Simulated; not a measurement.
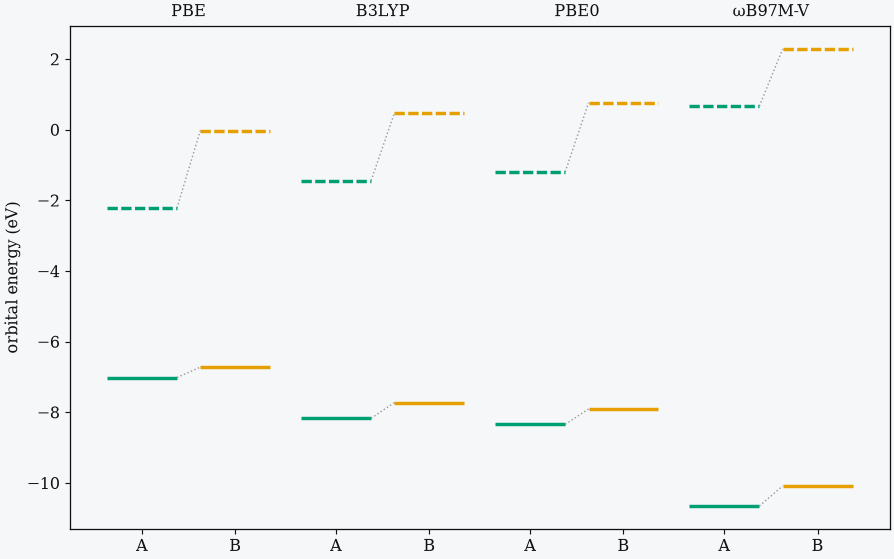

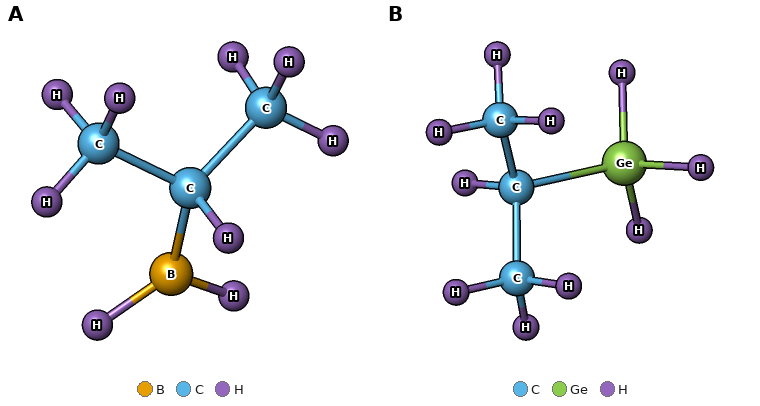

One change: A, C₃H₉B (SMILES BC(C)C), becomes B, C₃H₁₀Ge (SMILES C[CH](C)[GeH3]). BH₂ on C is replaced by GeH₃. HOMO (solid) and LUMO (dashed) computed in def2-TZVPP at PBE0-D4/def2-TZVP geometries, both minima by their frequencies, gas phase. Empty levels above zero depend strongly on the basis.

Q: What does the change do to HOMO and LUMO?

A: PBE: the HOMO rises by 0.29 eV, the LUMO rises by 2.19 eV, and the separation goes from 4.80 to 6.70 eV. B3LYP: the HOMO rises by 0.44 eV, the LUMO rises by 1.91 eV, and the separation goes from 6.73 to 8.20 eV. PBE0: the HOMO rises by 0.43 eV, the LUMO rises by 1.96 eV, and the separation goes from 7.15 to 8.67 eV. ωB97M-V: the HOMO rises by 0.57 eV, the LUMO rises by 1.62 eV, and the separation goes from 11.32 to 12.37 eV.

Q: Do the functionals agree on the effect?

A: They agree on the direction for both levels; the HOMO shift lies between 0.29 and 0.57 eV and the LUMO shift between 1.62 and 2.19 eV, while the separations themselves differ by up to 6.5 eV between functionals.
